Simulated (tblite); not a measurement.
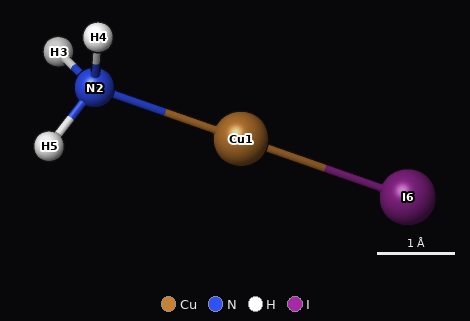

The input geometry (ball-and-stick view, seen at a tilt; atoms are numbered from 1 in the order of the input). Sticks mark near contacts. Bond lengths as drawn: Cu–I 2.38 Å, Cu–N 2.09 Å and H–N 1.01 Å.

# Frequency calculation, with input and output: CuNH$_{3}$I

CuNH$_{3}$I (Cu(NH3)I), SMILES [NH3]->[Cu][I], computed with GFN1-xTB, R-SCC (tblite 0.8.0).

The geometry was optimised with GFN1-xTB.

Input file (job.py)
```python
"""GFN1-xTB harmonic vibrations"""
import json
import numpy as np
from tblite.interface import Calculator
from tblite.interface import symbols_to_numbers
from ase.data import atomic_masses

symbols = list(map(str, np.loadtxt("input.xyz", skiprows=2, usecols=0, dtype=str, ndmin=1)))
numbers = np.array(symbols_to_numbers(symbols))
positions = np.loadtxt("input.xyz", skiprows=2, usecols=(1, 2, 3), ndmin=2) / 0.5291772

calculator = Calculator("GFN1-xTB", numbers, positions, charge=0, uhf=0)
calculator.set("verbosity", 0)
calculator.set("accuracy", 0.01)
result = calculator.singlepoint()
h = 0.005  # bohr
n = positions.size
H, D = np.zeros((n, n)), np.zeros((n, 3))
for a in range(n):
    g, d = [], []
    for sign in (1, -1):
        x = positions.ravel().copy()
        x[a] += sign * h
        calculator.update(x.reshape(-1, 3))
        y = calculator.singlepoint()
        g.append(y.get('gradient').ravel())
        d.append(y.get('dipole'))
    H[a], D[a] = (g[0] - g[1]) / (2 * h), (d[0] - d[1]) / (2 * h)
mass = np.repeat(atomic_masses[numbers], 3)
H = (H + H.T) / 2 / np.sqrt(np.outer(mass, mass))
# project out translations and rotations
com = positions - atomic_masses[numbers] @ positions / atomic_masses[numbers].sum()
T = [np.tile(v, len(numbers)) for v in np.eye(3)] + [np.cross(com, v).ravel() for v in np.eye(3)]
U, sv, _ = np.linalg.svd((np.array(T) * np.sqrt(mass)).T)
Q = U[:, (sv > 1e-3 * sv.max()).sum():]
w, V = np.linalg.eigh(Q.T @ H @ Q)
freq = np.sign(w) * np.sqrt(np.abs(w)) * 5140.487
inten = (((Q @ V).T / np.sqrt(mass)) @ D) ** 2
inten = inten.sum(axis=1) * 974.88
print(f"E = {result.get('energy'):.8f} Eh, max gradient {np.abs(result.get('gradient')).max():.2e} Eh/bohr")
print("mode   frequency/cm^-1   IR/(km/mol)")
for i, (v, s) in enumerate(zip(freq, inten), 1):
    print(f"{i:4d} {v:14.2f} {s:14.3f}")
zpe = freq[freq > 0].sum() / 2 / 219474.63
print(f"imaginary modes: {(freq < -10).sum()}, zero-point energy {zpe:.6f} Eh = {zpe * 27.211386:.4f} eV")
out = {k: np.asarray(result.get(k)).tolist() for k in ("energy", "gradient", "charges", "dipole", "orbital-energies", "orbital-occupations")}
out.update(symbols=symbols, positions=(positions * 0.529177210903).tolist(), frequencies=freq.tolist(), intensities=inten.tolist(), zpe=zpe)
json.dump(out, open("results.json", "w"))
```

File input.xyz
```
6
Cu(NH3)I
Cu    -0.003974     0.004033    -1.184157
N      0.002692    -0.002791     0.909791
H     -0.408777     0.837619     1.285620
H      0.940019    -0.067127     1.275994
H     -0.517886    -0.782881     1.280327
I     -0.012084     0.011137    -3.567576
```

Hardware: 1 thread of Intel Xeon @ 2.70GHz, 189 GiB of memory available, shared host.

Launch command:
```bash
python job.py
```

What the program printed
```
E = -13.34707214 Eh, max gradient 2.90e-05 Eh/bohr
mode   frequency/cm^-1   IR/(km/mol)
   1          68.03          6.820
   2          68.05          6.818
   3         266.38          0.337
   4         384.60         18.510
   5         421.72        140.959
   6         421.82        140.954
   7        1231.76        371.158
   8        1596.77         60.774
   9        1596.80         60.815
  10        3471.50         18.765
  11        3558.88          3.450
  12        3558.98          3.445
imaginary modes: 0, zero-point energy 0.037921 Eh = 1.0319 eV
```

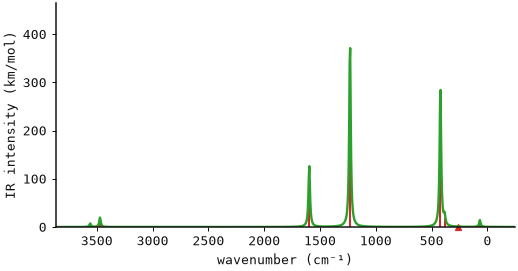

Harmonic infrared spectrum, unscaled: sticks (degenerate modes added up, dark ones marked on the axis) with a Lorentzian envelope of 16 cm⁻¹ full width, scaled to the tallest stick. 12 modes from 68 to 3559 cm⁻¹, none imaginary. The strongest line is at 1232 cm⁻¹ (371 km/mol). All modes, in cm⁻¹ (km/mol): 68 (6.8), 68 (6.8), 266 (0.3), 385 (18.5), 422 (141), 422 (141), 1232 (371), 1597 (61), 1597 (61), 3472 (18.8), 3559 (3.4), 3559 (3.4).

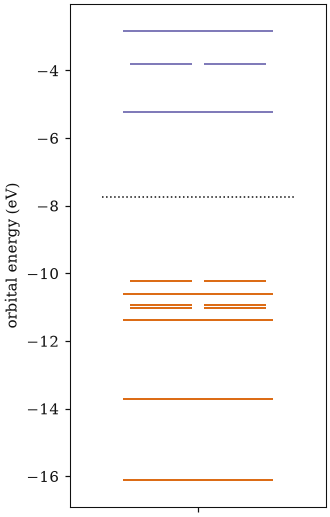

Orbital energies near the frontier; the dotted line parts filled from empty levels, and levels within 0.02 eV of each other stand side by side. Highest filled −10.23 eV, lowest empty −5.23 eV, 5.00 eV apart.

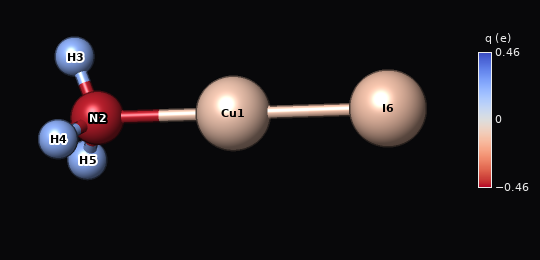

Mulliken charges, as the colour of each atom (ball-and-stick view, seen at a tilt; atoms are numbered from 1 in the order of the input). By element: Cu −0.10, N −0.44, H +0.22 and I −0.12 e.

Key numbers

- outcome: converged
- total energy: −13.347072 hartree
- basis functions: 28
- largest force: 0.002 eV/Å
- HOMO: −10.23 eV
- LUMO: −5.23 eV
- zero-point energy: 0.037921 hartree
- dipole moment: 7.54 D
- wavenumbers, lowest and highest: 68 and 3559 cm⁻¹
- peak memory: 0.068 GiB

Cost: the tblite run behind this (6 atoms in its input) took 0.29 s of wall time on one thread of Intel Xeon at 2.7 GHz. The machine was shared, so the time is rough.
